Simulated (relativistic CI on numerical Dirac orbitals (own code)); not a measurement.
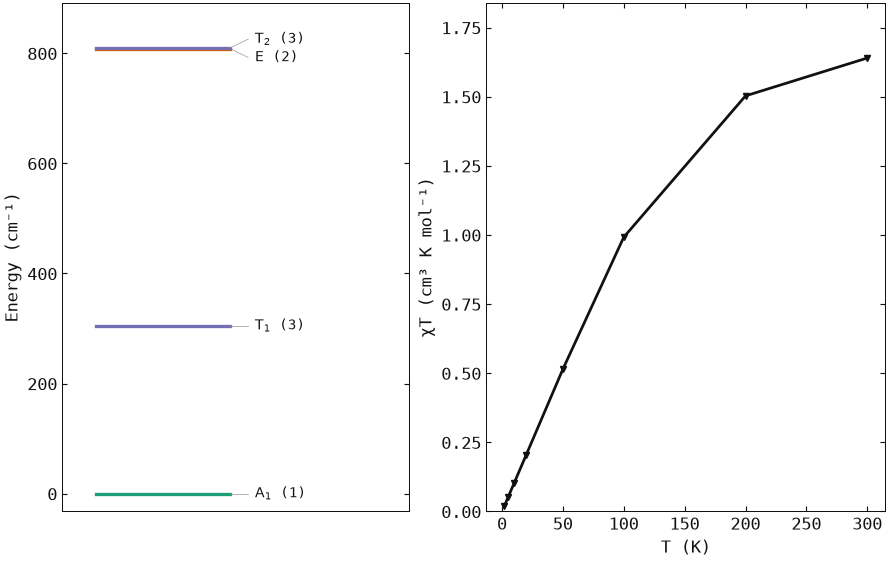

Fe⁴⁺ (3d⁴) in a field of Oh symmetry with 10Dq = 37,450 cm⁻¹. Labels give the double-group representation and, in brackets, the degeneracy; the lowest 4 of 91 levels are drawn. Method of calculation: relativistic configuration interaction, KLI exchange-only orbitals, Breit term, model QED, valence Slater integrals scaled by 0.65 (radial Dirac CI code). One open-shell configuration in a parametric field without covalency; powder susceptibility by Van Vleck's formula.

What are the ground level and the first gap?

The free ion's lowest level is ⁵D₀. The ground level is A₁, a singlet, with total spin S = 1.00 (from expectation values). The next level lies at 305 cm⁻¹ (T₁). The field lowers the ground state by 38,400 cm⁻¹ against the free ion. χT is 0.0206 cm³ K mol⁻¹ at 2 K, 0.514 at 50 K and 1.64 at 300 K, an effective moment of 3.62 μB at room temperature.
